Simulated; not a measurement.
# Band structure of GeH

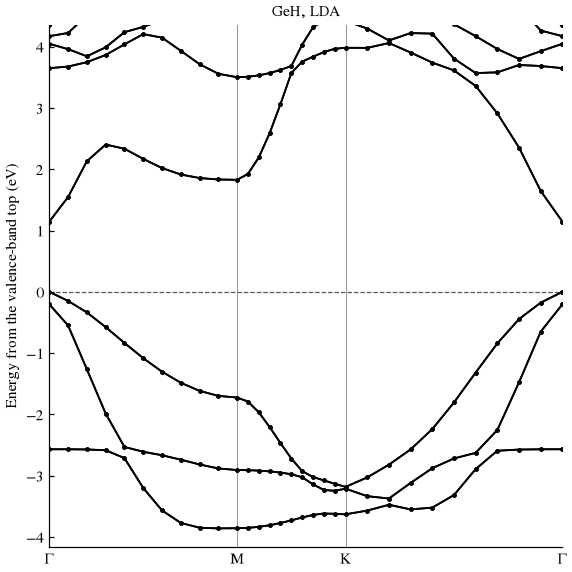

A single layer of GeH with a hexagonal cell, 3.8 Å from its lowest to its highest nuclei, a = 3.966 Å in the plane. The plot shows bands taken from an LDA calculation with spin–orbit coupling by the program (a plane-wave cutoff of 420 eV and 6 × 6 × 1 k-points). Dots are the computed points. Zero is the top of the valence band.

Both band edges lie at Γ on this path. The gap is 1.15 eV and direct on this path, to within 0.01 eV. The uppermost set of filled bands, three in number, spans 3.9 eV on these lines. LDA as a rule gives too small a gap, so the measured one is probably larger.

| point | highest filled (eV) | lowest empty (eV) | difference (eV) |
| --- | --- | --- | --- |
| Γ | 0.00 | 1.15 | 1.15 |
| M | −1.72 | 1.83 | 3.55 |
| K | −3.18 | 3.98 | 7.16 |

Measured cost: 7.5 s on 1 × NVIDIA H100 80GB HBM3 (shared by up to 6 runs) with 2 threads of AMD EPYC 7R13 (Zen 3), shared host (SCF and bands, LDA, spin-orbit, GeH, 4 atoms, k-mesh 6×6×1, cutoff 420 eV).
